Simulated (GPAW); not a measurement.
# Sc2CO2 MXene monolayer in an electric field

Wanted: the out-of-plane polarisability of Sc2CO2 MXene monolayer.

Main program and level: GPAW 26.7.0; GPAW, PAW setups; layer in a repeated cell with vacuum, relaxation of atoms and in-plane cell, in the first sound run; inputs show where later runs differ.

## (1) Starting point

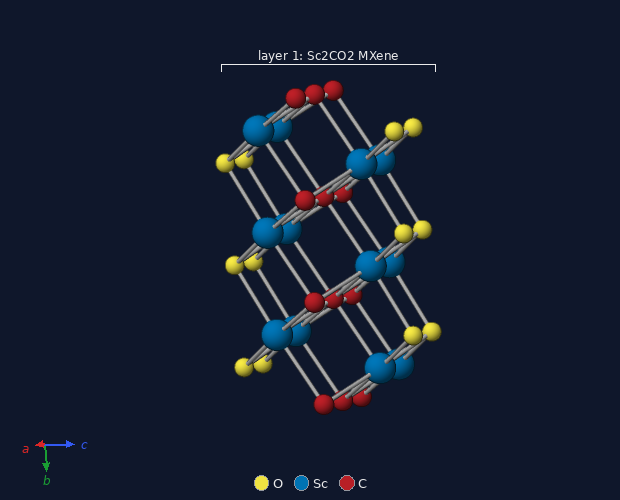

The starting structure, seen from the side, with the c axis across the page (oxygen yellow, scandium blue, carbon red). 2×3×1 cells are drawn. Some periodic images of atoms are drawn too.

The cell holds 5 atoms: 2 O, 2 Sc and 1 C. Its edges and angles: a = 3.226 Å, b = 3.226 Å, c = 22.850 Å, α = 90.0°, β = 90.0°, γ = 120.0°. Vacuum lies along c.

## (2) Relaxing the atoms

Forces are removed first; all later runs use this geometry.

File run.py:

```python
import json
import numpy as np
from ase import Atoms
from ase.filters import FrechetCellFilter
from ase.optimize import BFGS
from gpaw import GPAW, PW

slab = Atoms(
    ['O', 'Sc', 'C', 'Sc', 'O'],
    positions=[
        [-0.00000, 1.86258, 9.00000],
        [1.61304, 0.93129, 10.15191],
        [0.00000, 0.00000, 11.42484],
        [-0.00000, 1.86258, 12.69776],
        [1.61304, 0.93129, 13.84968]],
    cell=[[3.22608, 0.0, 0.0], [-1.61304, 2.79387, 0.0], [0.0, 0.0, 22.8497]],
    pbc=[True, True, True])

slab.calc = GPAW(mode=PW(600), xc='PBE', kpts={'size': (12, 12, 1), 'gamma': True},
                 occupations={'name': 'fermi-dirac', 'width': 0.05}, nbands='160%',
                 convergence={'density': 1e-05}, maxiter=200,
                 symmetry={'tolerance': 1e-3}, txt='slab.txt')
result = {}
# The in-plane cell is free; stress needs a cell that repeats along all three vectors
path = []
opt = BFGS(FrechetCellFilter(slab, mask=[1, 1, 0, 0, 0, 1]), maxstep=0.2)
opt.attach(lambda: path.append((slab.get_potential_energy(), slab.positions.tolist(), slab.get_forces().tolist())))
result['relaxed'] = bool(opt.run(fmax=0.02, steps=45))
result['path'] = path
result['cell'] = slab.cell.tolist()
print('in-plane lattice', slab.cell.cellpar().round(4)[[0, 1, 5]])
energy = slab.get_potential_energy()
fermi = slab.calc.get_fermi_level()
v = slab.calc.get_electrostatic_potential().mean((0, 1)) - fermi
n = slab.calc.get_pseudo_density().mean((0, 1))
L = slab.cell[2, 2]
z = np.arange(len(v)) * L / len(v)
low, high = slab.positions[:, 2].min(), slab.positions[:, 2].max()
below, above = np.interp([low - 6.8, high + 6.8], z, v)
slopes = [np.interp(x, z, np.gradient(v, z)) for x in (low - 6.8, high + 6.8)]
eps = np.array([[slab.calc.get_eigenvalues(k, s) for k in range(len(slab.calc.get_ibz_k_points()))]
                for s in range(slab.calc.get_number_of_spins())]) - fermi
top, bottom = eps[eps < 0].max(), eps[eps > 0].min()
dipole = slab.get_dipole_moment()[2]
print(f'energy {energy:.4f} eV, Fermi level {fermi:.4f} eV, dipole {dipole:.5f} e A')
print(f'potential 6.8 A off the faces, from the Fermi level: lower {below:.4f} eV, upper {above:.4f} eV')
print(f'slope of the potential there: lower {slopes[0]:.5f}, upper {slopes[1]:.5f} eV/A')
print(f'nearest levels on the mesh: {top:.4f} and {bottom:.4f} eV')
print('magnetic moment', round(slab.get_magnetic_moment(), 3))
result.update(energy=energy, fermi=fermi, dipole=dipole, below=below, above=above, slopes=slopes, edges=[top, bottom],
              z=z.tolist(), v=v.tolist(), n=n.tolist(), positions=slab.positions.tolist(),
              forces=slab.get_forces(apply_constraint=False).tolist(), moments=slab.get_magnetic_moments().tolist())
json.dump(result, open('result.json', 'w'))
```

Command:

```sh
$ OMP_NUM_THREADS=1 OPENBLAS_NUM_THREADS=1 python run.py
```

Output:

```text
Step          Energy          fmax
BFGS:    0      -35.753716        5.068899
BFGS:    1      -36.593710        3.761504
BFGS:    2      -37.579096        0.610130
BFGS:    3      -37.593547        0.434589
BFGS:    4      -37.629517        0.437518
BFGS:    5      -37.663910        0.393541
BFGS:    6      -37.686552        0.348311
BFGS:    7      -37.696725        0.377647
BFGS:    8      -37.701335        0.341991
BFGS:    9      -37.704180        0.239210
BFGS:   10      -37.703397        0.236735
BFGS:   11      -37.698922        0.082470
BFGS:   12      -37.698795        0.013116
in-plane lattice [  3.1961   3.1961 120.    ]
energy -37.6860 eV, Fermi level -2.8762 eV, dipole -0.00030 e A
potential 6.8 A off the faces, from the Fermi level: lower 6.5769 eV, upper 6.5781 eV
slope of the potential there: lower -0.00037, upper -0.00019 eV/A
nearest levels on the mesh: -0.0021 and 0.0351 eV
magnetic moment 0.0
```

Wall time 11 min (1 thread of Intel Xeon Platinum 8488C (Sapphire Rapids), shared host); peak memory 0.62 GiB.

Numbers from this step:

```
dipole along the normal                    : -3.03e-4 e·Å
levels nearest the Fermi level on the mesh : -0.002115, 0.03508 eV from the Fermi level
```

The electrostatic potential energy of an electron (without an applied field's), less the Fermi level, planar mean by z:

| z (Å) | electrostatic potential energy of an electron (without an applied field's), less the Fermi level, planar mean (eV) |
| --- | --- |
| 0 | 6.58 |
| 2 | 6.58 |
| 4 | 6.58 |
| 6 | 6.57 |
| 8 | 5.60 |
| 10 | -10.9 |
| 12 | -0.244 |
| 14 | -9.38 |
| 16 | 6.56 |
| 18 | 6.58 |
| 20 | 6.58 |
| 22 | 6.58 |

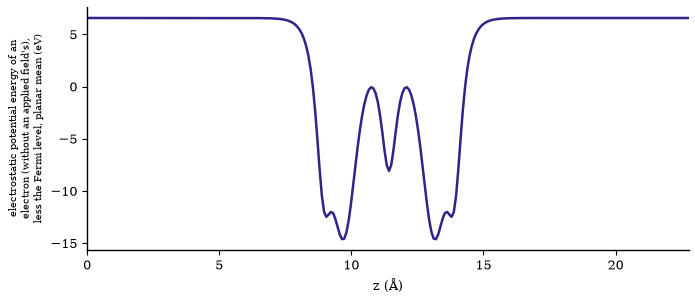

Electrostatic potential energy of an electron (without an applied field's), less the Fermi level, planar mean against z.

The pseudo valence density, planar mean oscillates, so the rows of the table below give means over windows of 2 Å about each position, cut where the curve ends. Its maxima inside the range that stand out by 2 % of the span (Å: e/Å³): 9.6: 1.37, 11.7: 0.376, 13.2: 1.37. Its minima: 10.7: 0.239, 12.2: 0.239.

Table of pseudo valence density, planar mean by z; means over each step:

| z (Å) | pseudo valence density, planar mean (e/Å³) |
| --- | --- |
| 4 | 0 |
| 6 | 3.2e-4 |
| 8 | 0.237 |
| 10 | 0.759 |
| 12 | 0.424 |
| 14 | 0.722 |
| 16 | 0.00583 |
| 18 | 7.4e-6 |

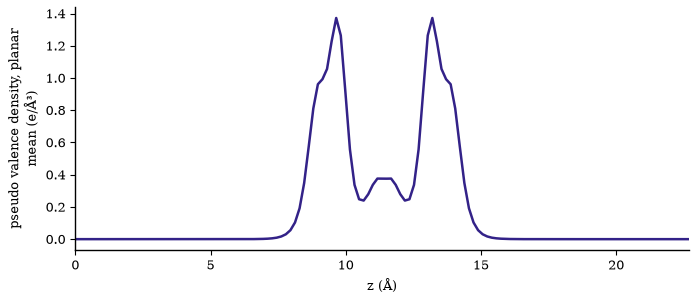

Pseudo valence density, planar mean, plotted against z.

The relaxation lowered the energy of the cell by 1.95 eV (energies extrapolated to zero smearing; the optimiser's log prints free energies). The largest force left on a free atom is 0.013 eV/Å.

## (3) Plane waves, PBE

With the geometry fixed, the planar mean of the potential gives the vacuum level on each side.

This step: GPAW, PAW setups; slab in vacuum (GPAW 26.7.0).

The cell differs from the one that the last finished run ended in (c 22.850 → 22.950 Å).

run.py: that of step 2 with these lines changed.

```diff
@@ -3,4 +3,2 @@
 from ase import Atoms
-from ase.filters import FrechetCellFilter
-from ase.optimize import BFGS
 from gpaw import GPAW, PW
@@ -10,23 +8,16 @@
     positions=[
-        [-0.00000, 1.86258, 9.00000],
-        [1.61304, 0.93129, 10.15191],
-        [0.00000, 0.00000, 11.42484],
-        [-0.00000, 1.86258, 12.69776],
-        [1.61304, 0.93129, 13.84968]],
-    cell=[[3.22608, 0.0, 0.0], [-1.61304, 2.79387, 0.0], [0.0, 0.0, 22.8497]],
-    pbc=[True, True, True])
+        [-0.00000, 1.84527, 9.00000],
+        [1.59805, 0.92263, 9.76340],
+        [-0.00000, -0.00000, 11.47506],
+        [-0.00000, 1.84527, 13.18671],
+        [1.59805, 0.92263, 13.95012]],
+    cell=[[3.19609, 0.0, 0.0], [-1.59805, 2.7679, 0.0], [0.0, 0.0, 22.9501]],
+    pbc=[True, True, False])
 
-slab.calc = GPAW(mode=PW(600), xc='PBE', kpts={'size': (12, 12, 1), 'gamma': True},
+slab.calc = GPAW(mode=PW(500), xc='PBE', kpts={'size': (12, 12, 1), 'gamma': True},
                  occupations={'name': 'fermi-dirac', 'width': 0.05}, nbands='160%',
                  convergence={'density': 1e-05}, maxiter=200,
+                 poissonsolver={'dipolelayer': 'xy'},
                  symmetry={'tolerance': 1e-3}, txt='slab.txt')
 result = {}
-# The in-plane cell is free; stress needs a cell that repeats along all three vectors
-path = []
-opt = BFGS(FrechetCellFilter(slab, mask=[1, 1, 0, 0, 0, 1]), maxstep=0.2)
-opt.attach(lambda: path.append((slab.get_potential_energy(), slab.positions.tolist(), slab.get_forces().tolist())))
-result['relaxed'] = bool(opt.run(fmax=0.02, steps=45))
-result['path'] = path
-result['cell'] = slab.cell.tolist()
-print('in-plane lattice', slab.cell.cellpar().round(4)[[0, 1, 5]])
 energy = slab.get_potential_energy()
```

Output:

```text
energy -37.0008 eV, Fermi level -2.8909 eV, dipole 0.00021 e A
potential 6.8 A off the faces, from the Fermi level: lower 6.5804 eV, upper 6.5762 eV
slope of the potential there: lower -0.00116, upper 0.00116 eV/A
nearest levels on the mesh: -0.0022 and 0.0354 eV
magnetic moment 0.0
```

Run time: 48 s. Hardware: 1 thread; peak memory 0.26 GiB.

Numbers from this step:

```yaml
dipole_along_the_normal: 2.11e-4 e·Å
levels_nearest_the_fermi_level_on_the_mesh: -0.002151, 0.03541 eV from the Fermi level
upper_work_function: 6.576 eV
lower_work_function: 6.580 eV
```

Electrostatic potential energy of an electron (without an applied field's), less the Fermi level, planar mean against z:

| z (Å) | electrostatic potential energy of an electron (without an applied field's), less the Fermi level, planar mean (eV) |
| --- | --- |
| 0.0 | 6.58 |
| 2.5 | 6.58 |
| 5.0 | 6.58 |
| 7.5 | 6.43 |
| 10.0 | -11.9 |
| 12.5 | -2.95 |
| 15.0 | 5.88 |
| 17.5 | 6.57 |
| 20.0 | 6.58 |
| 22.5 | 6.58 |

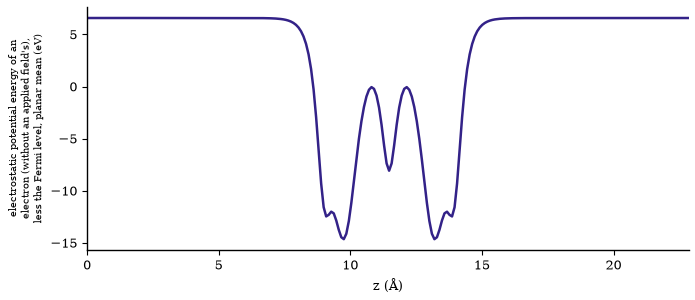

Electrostatic potential energy of an electron (without an applied field's), less the Fermi level, planar mean, plotted against z.

The pseudo valence density, planar mean oscillates, so the rows of the table below give means over windows of 2 Å about each position, cut where the curve ends. Its maxima inside the range that stand out by 2 % of the span (Å: e/Å³): 9.8: 1.37, 11.7: 0.379, 13.2: 1.37. Its minima: 10.7: 0.239, 12.2: 0.239.

Pseudo valence density, planar mean against z; means over each step:

| z (Å) | pseudo valence density, planar mean (e/Å³) |
| --- | --- |
| 4 | 0 |
| 6 | 2.8e-4 |
| 8 | 0.213 |
| 10 | 0.775 |
| 12 | 0.401 |
| 14 | 0.751 |
| 16 | 0.00710 |
| 18 | 9.5e-6 |

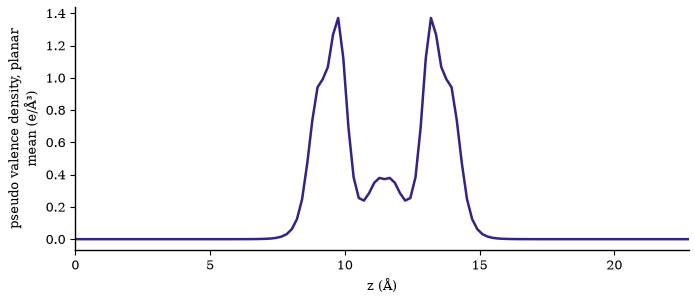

Pseudo valence density, planar mean against z.

The potential is flat to 0.001 eV/Å where it is read, so the vacuum is wide enough.

## (4) Field on

A uniform field along the normal polarises the slab; the atoms stay fixed, so this is the electronic response alone.

run.py: that of step 3 with these lines changed.

```diff
@@ -4,2 +4,3 @@
 from gpaw import GPAW, PW
+from gpaw.external import ConstantElectricField
 
@@ -20,2 +21,3 @@
                  poissonsolver={'dipolelayer': 'xy'},
+                 external=ConstantElectricField(-0.2, [0, 0, 1]),
                  symmetry={'tolerance': 1e-3}, txt='slab.txt')
```

Output:

```text
energy -37.0064 eV, Fermi level -2.8916 eV, dipole -0.05675 e A
potential 6.8 A off the faces, from the Fermi level: lower 5.9991 eV, upper 7.1599 eV
slope of the potential there: lower -0.00117, upper 0.00116 eV/A
nearest levels on the mesh: -0.0022 and 0.0354 eV
magnetic moment 0.0
```

Run time: 3.4 min. Hardware: 1 thread; peak memory 0.55 GiB.

Numbers from this step:

```yaml
dipole_along_the_normal: -0.05675 e·Å
levels_nearest_the_fermi_level_on_the_mesh: -0.002156, 0.03545 eV from the Fermi level
potential_below_the_slab_the_applied_field_s_own_ramp_left_out: 5.999 eV from the Fermi level
potential_above_the_slab_the_applied_field_s_own_ramp_left_out: 7.160 eV from the Fermi level
```

Table of electrostatic potential energy of an electron (without an applied field's), less the Fermi level, planar mean by z:

| z (Å) | electrostatic potential energy of an electron (without an applied field's), less the Fermi level, planar mean (eV) |
| --- | --- |
| 0 | 6.58 |
| 2 | 6.00 |
| 4 | 6.00 |
| 6 | 6.00 |
| 8 | 5.20 |
| 10 | -12.2 |
| 12 | -0.448 |
| 14 | -10.2 |
| 16 | 7.13 |
| 18 | 7.16 |
| 20 | 7.16 |
| 22 | 7.16 |

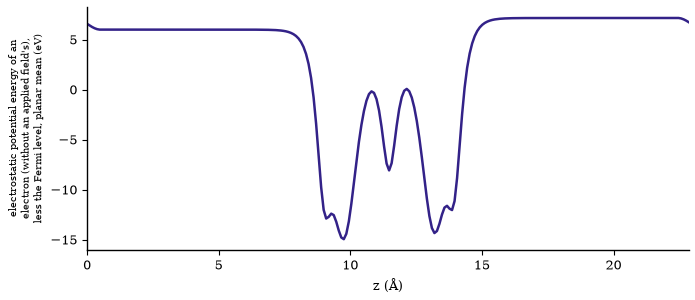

Electrostatic potential energy of an electron (without an applied field's), less the Fermi level, planar mean against z.

Force by atom:

| atom | x (eV/Å) | y (eV/Å) | z (eV/Å) | size |
| --- | --- | --- | --- | --- |
| O1 | 0.000 | 0.000 | 0.032 | 0.032 |
| Sc2 | 0.000 | 0.000 | -0.071 | 0.071 |
| C3 | 0.000 | 0.000 | 0.036 | 0.036 |
| Sc4 | 0.000 | 0.000 | -0.114 | 0.114 |
| O5 | 0.000 | 0.000 | 0.117 | 0.117 |

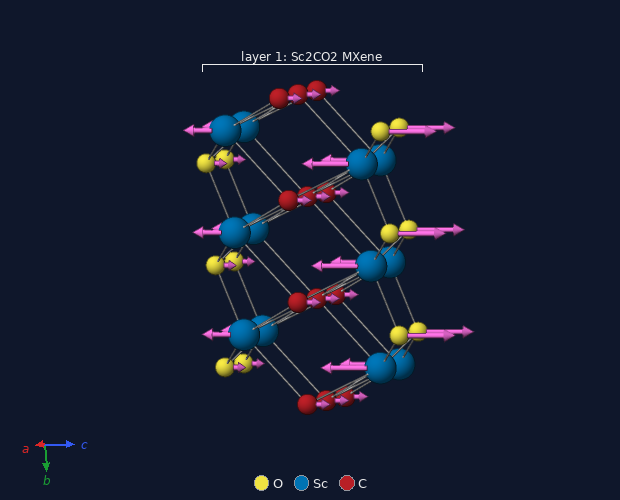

Force as arrows, the longest 0.117 eV/Å. 2×3×1 cells are drawn. Some periodic images of atoms are drawn too.

The dipole is now -0.0567 e Å, against 2.1e-4 in the run without a field.

## (5) In a field

run.py: that of step 4 with these lines changed.

```diff
@@ -21,3 +21,3 @@
                  poissonsolver={'dipolelayer': 'xy'},
-                 external=ConstantElectricField(-0.2, [0, 0, 1]),
+                 external=ConstantElectricField(-0.1, [0, 0, 1]),
                  symmetry={'tolerance': 1e-3}, txt='slab.txt')
```

Output:

```text
energy -37.0022 eV, Fermi level -2.8911 eV, dipole -0.02837 e A
potential 6.8 A off the faces, from the Fermi level: lower 6.2885 eV, upper 6.8688 eV
slope of the potential there: lower -0.00116, upper 0.00116 eV/A
nearest levels on the mesh: -0.0021 and 0.0354 eV
magnetic moment 0.0
```

Run time: 3.3 min. Hardware: 1 thread; peak memory 0.55 GiB.

This step gave:

| Quantity | Value |
| --- | --- |
| dipole along the normal | -0.02837 e·Å |
| levels nearest the Fermi level on the mesh | -0.002149, 0.03542 eV from the Fermi level |
| potential below the slab, the applied field's own ramp left out | 6.288 eV from the Fermi level |
| potential above the slab, the applied field's own ramp left out | 6.869 eV from the Fermi level |

The electrostatic potential energy of an electron (without an applied field's), less the Fermi level, planar mean by z:

| z (Å) | electrostatic potential energy of an electron (without an applied field's), less the Fermi level, planar mean (eV) |
| --- | --- |
| 0 | 6.58 |
| 2 | 6.29 |
| 4 | 6.29 |
| 6 | 6.29 |
| 8 | 5.48 |
| 10 | -12.0 |
| 12 | -0.497 |
| 14 | -10.4 |
| 16 | 6.84 |
| 18 | 6.87 |
| 20 | 6.87 |
| 22 | 6.87 |

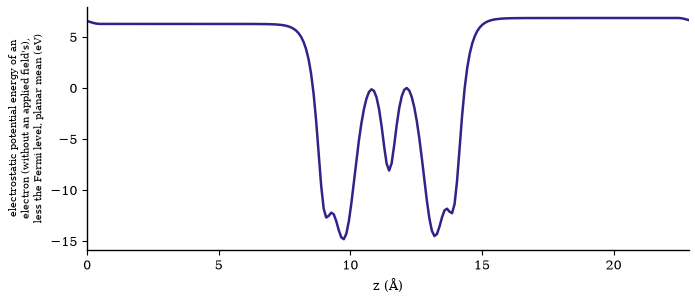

Electrostatic potential energy of an electron (without an applied field's), less the Fermi level, planar mean against z.

Force by atom:

| atom | x (eV/Å) | y (eV/Å) | z (eV/Å) | size |
| --- | --- | --- | --- | --- |
| O1 | 0.0000 | 0.0002 | -0.0049 | 0.0049 |
| Sc2 | 0.0000 | -0.0002 | -0.0249 | 0.0249 |
| C3 | 0.0000 | 0.0000 | 0.0179 | 0.0179 |
| Sc4 | 0.0000 | 0.0002 | -0.0674 | 0.0674 |
| O5 | 0.0000 | -0.0002 | 0.0791 | 0.0791 |

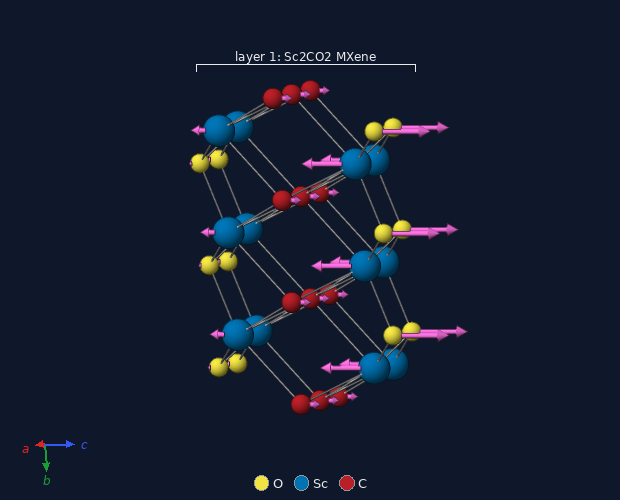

Force as arrows, the longest 0.0791 eV/Å. 2×3×1 cells are drawn. Some periodic images of atoms are drawn too.

The dipole is now -0.0284 e Å, against 2.1e-4 in the run without a field.

## (6) Field on

run.py: that of step 5 with these lines changed.

```diff
@@ -21,3 +21,3 @@
                  poissonsolver={'dipolelayer': 'xy'},
-                 external=ConstantElectricField(-0.1, [0, 0, 1]),
+                 external=ConstantElectricField(-0.05, [0, 0, 1]),
                  symmetry={'tolerance': 1e-3}, txt='slab.txt')
```

Output:

```text
energy -37.0011 eV, Fermi level -2.8910 eV, dipole -0.01419 e A
potential 6.8 A off the faces, from the Fermi level: lower 6.4333 eV, upper 6.7235 eV
slope of the potential there: lower -0.00116, upper 0.00116 eV/A
nearest levels on the mesh: -0.0021 and 0.0354 eV
magnetic moment 0.0
```

The job ended after 3.5 min (1 thread; peak memory 0.55 GiB).

Electrostatic potential energy of an electron (without an applied field's), less the Fermi level, planar mean against z:

| z (Å) | electrostatic potential energy of an electron (without an applied field's), less the Fermi level, planar mean (eV) |
| --- | --- |
| 0.0 | 6.58 |
| 2.5 | 6.43 |
| 5.0 | 6.43 |
| 7.5 | 6.28 |
| 10.0 | -12.0 |
| 12.5 | -2.90 |
| 15.0 | 6.03 |
| 17.5 | 6.72 |
| 20.0 | 6.72 |
| 22.5 | 6.72 |

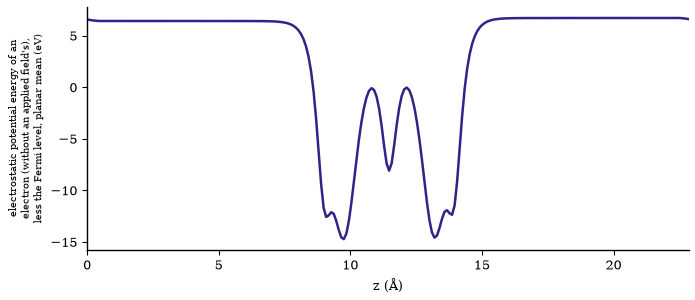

Electrostatic potential energy of an electron (without an applied field's), less the Fermi level, planar mean, plotted against z.

## (7) In a field

run.py: that of step 6 with these lines changed.

```diff
@@ -21,3 +21,3 @@
                  poissonsolver={'dipolelayer': 'xy'},
-                 external=ConstantElectricField(-0.05, [0, 0, 1]),
+                 external=ConstantElectricField(0.05, [0, 0, 1]),
                  symmetry={'tolerance': 1e-3}, txt='slab.txt')
```

Output:

```text
energy -37.0011 eV, Fermi level -2.8910 eV, dipole 0.01418 e A
potential 6.8 A off the faces, from the Fermi level: lower 6.7234 eV, upper 6.4334 eV
slope of the potential there: lower -0.00116, upper 0.00116 eV/A
nearest levels on the mesh: -0.0021 and 0.0354 eV
magnetic moment 0.0
```

Wall time 3.3 min (1 thread); peak memory 0.54 GiB.

Electrostatic potential energy of an electron (without an applied field's), less the Fermi level, planar mean against z:

| z (Å) | electrostatic potential energy of an electron (without an applied field's), less the Fermi level, planar mean (eV) |
| --- | --- |
| 0.0 | 6.58 |
| 2.5 | 6.72 |
| 5.0 | 6.72 |
| 7.5 | 6.57 |
| 10.0 | -11.8 |
| 12.5 | -2.99 |
| 15.0 | 5.75 |
| 17.5 | 6.43 |
| 20.0 | 6.43 |
| 22.5 | 6.44 |

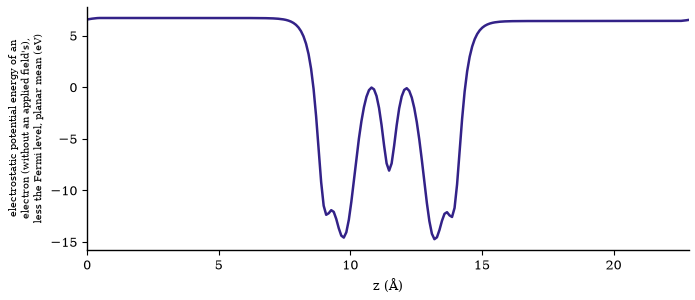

Electrostatic potential energy of an electron (without an applied field's), less the Fermi level, planar mean, plotted against z.

(Continued in part 2 of 2.)

[Logs are printed without paths, hosts, clocks, repeated set-up lines and the standing remarks that a program may print on its own settings, such as how far it seeks lower states.]

[Hosts, paths, dates, database ids (printed as entryN), source tags and the programs' standing remarks are cut or masked in the printed files.]
